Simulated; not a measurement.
# Band gap in an electric field: 2H-WSe₂ bilayer, 2H (AA')

Runs of 2H-WSe₂ bilayer, 2H (AA'), by PBE; each point is a run of its own. Spin–orbit coupling is left out.

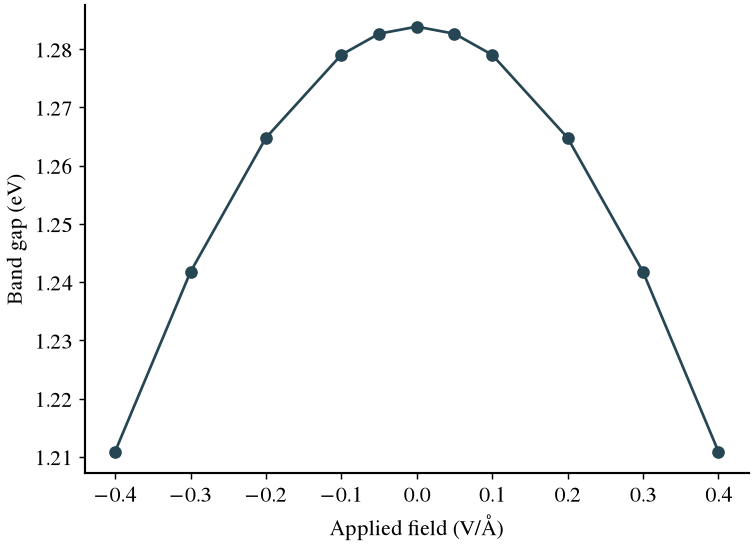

Without a field the gap is 1.28 eV; at -0.4 V/Å it is 1.21 eV.

| Applied field (V/Å) | Band gap (eV) |
| --- | --- |
| −0.4 | 1.21 |
| −0.3 | 1.24 |
| −0.2 | 1.26 |
| −0.1 | 1.28 |
| −0.05 | 1.28 |
| 0 | 1.28 |
| 0.05 | 1.28 |
| 0.1 | 1.28 |
| 0.2 | 1.26 |
| 0.3 | 1.24 |
| 0.4 | 1.21 |

Unless a measurement is named, the values are calculated.

Wall times in the study that this comes from, which may hold more runs than are used here (PBE-D3(BJ), WSe2, 6 atoms, k-mesh 18×18×1, cutoff 420 eV), all on 4 threads of Intel Xeon at 2.70GHz, shared host:

| run | runs | wall time |
| --- | --- | --- |
| SCF, bands and DOS | 1 | 25 s |
| SCF and bands | 10 | 26 to 32 s each |
